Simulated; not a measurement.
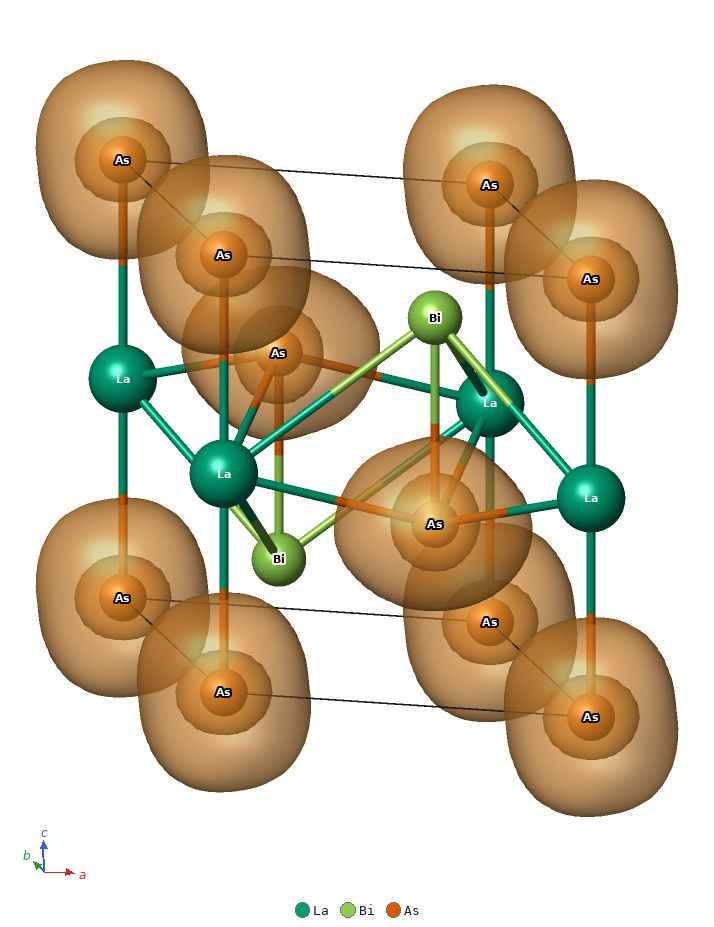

Figure. LaBi2As3. Isosurface of the ELF at 0.55 (orange), seen slightly off an axis. Only the valence region is drawn (cores and ρ < 0.01 e/Å³ removed). Sticks mark near contacts.

Space group P-3m1 (the run itself found P1); a cell that goes back to a database of computed crystals (as listed there, or changed since), not necessarily the ambient phase; started from the MnCd2Te3-156 prototype, which need not be the ambient phase; changed on purpose from its base cell (shaken).

Level of theory: DFT, PBEsol, plane waves, PAW.

In a PAW calculation such maps are meaningful between the atoms, not at the nuclei.

> Describe the localisation domains.

At this value the surface marks out three regions wrapped around As (the valence shell of each), counted in one cell of 6 atoms. Regions shared between cells count once.

Values along some short contacts:
Bi–As (2.94 Å): the ELF is about 0.40 at the midpoint. La–As (3.11 Å): the ELF is about 0.25 at the midpoint.

The PBEsol relaxation behind this (6 atoms in its input) took 7.9 min on 2 threads of Intel Xeon at 2.5 GHz (Skylake/Cascade Lake), with a peak memory of 0.76 GiB. The host was shared, and the program was a development build.
